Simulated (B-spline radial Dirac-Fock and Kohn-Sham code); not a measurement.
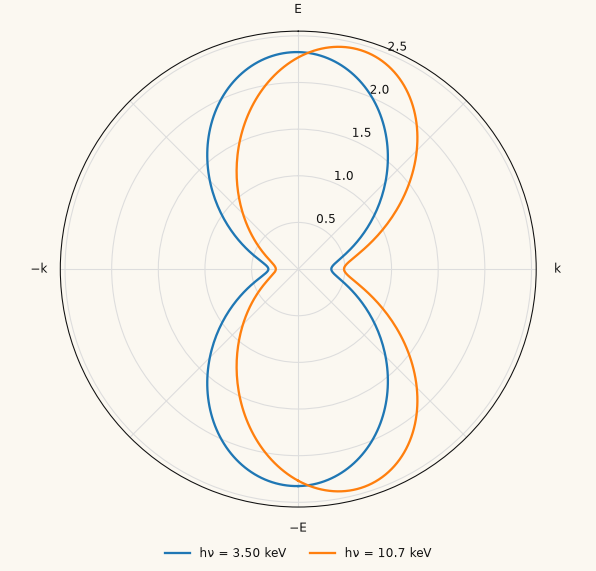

Angular distribution of photoelectrons from N5 (4d5/2) in the plane of the polarisation E (up) and the photon direction k (right), relative to an isotropic one. It refers to Fm³⁺. The calculation used a Dirac–Hartree–Slater potential; 1 + βP₂(cos θ) + (δ + γ cos²θ) sin θ cos φ with E1 and E1–E2 terms (a B-spline radial code). Open shells are averaged over j.

What are β, γ and δ at 10.7 keV?

Answer. β = 1.269, γ = 1.105, δ = 0.125.

Is the pattern at 10.7 keV symmetric between forward and backward?

Answer. No: 45° forward of E it is 2.1 times the value 45° backward, from the non-dipole terms.
